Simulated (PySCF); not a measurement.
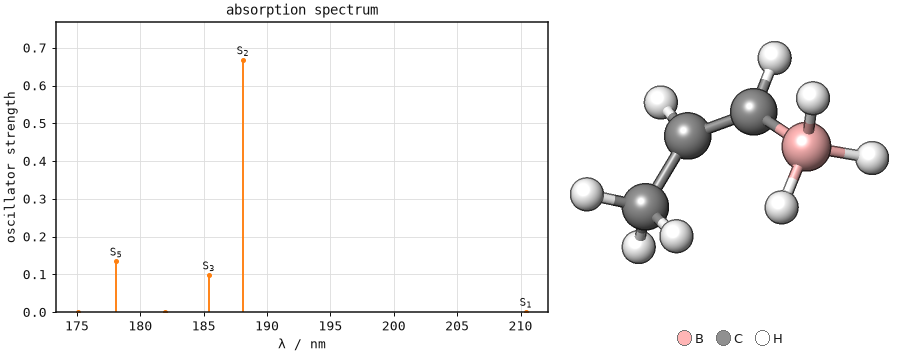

Computed absorption of C₃H₈B⁻, SMILES [BH3-]/C=C\C. Vertical TDDFT excitations, ωB97X-D/def2-SVPD (IEF-PCM chloroform), PySCF 2.14.0, at a PBE0-D3(BJ)/def2-SVP geometry (no frequency check). Only the first 6 singlet excitations are included.

Where is the lowest singlet, and is it bright?

Answer. S1 lies at 5.89 eV (210 nm) with f = 0.002, mainly HOMO → LUMO (81 %); it is dark or nearly so.

Which of the computed transitions is the brightest, and what character does the calculation give it?

Answer. S2 at 6.59 eV (188 nm), f = 0.668, mainly HOMO → LUMO+2 (94 %).

List the transitions behind the spectrum.

Answer.
```
state  E (eV)  λ (nm)      f          main character
   S1    5.89     210  0.002      HOMO → LUMO (81 %)
   S2    6.59     188  0.668    HOMO → LUMO+2 (94 %)
   S3    6.69     185  0.098    HOMO → LUMO+1 (51 %)
   S4    6.82     182  0.001  HOMO−1 → LUMO+2 (55 %)
   S5    6.96     178  0.135    HOMO−1 → LUMO (84 %)
   S6    7.08     175  0.000    HOMO → LUMO+3 (63 %)
```

Caveats: core orbitals are frozen in the response.

Cost: the TDDFT wB97X-D/def2-SVPD run behind this (12 atoms in its input) needed 27 s (wall time) on one thread (processor not recorded).
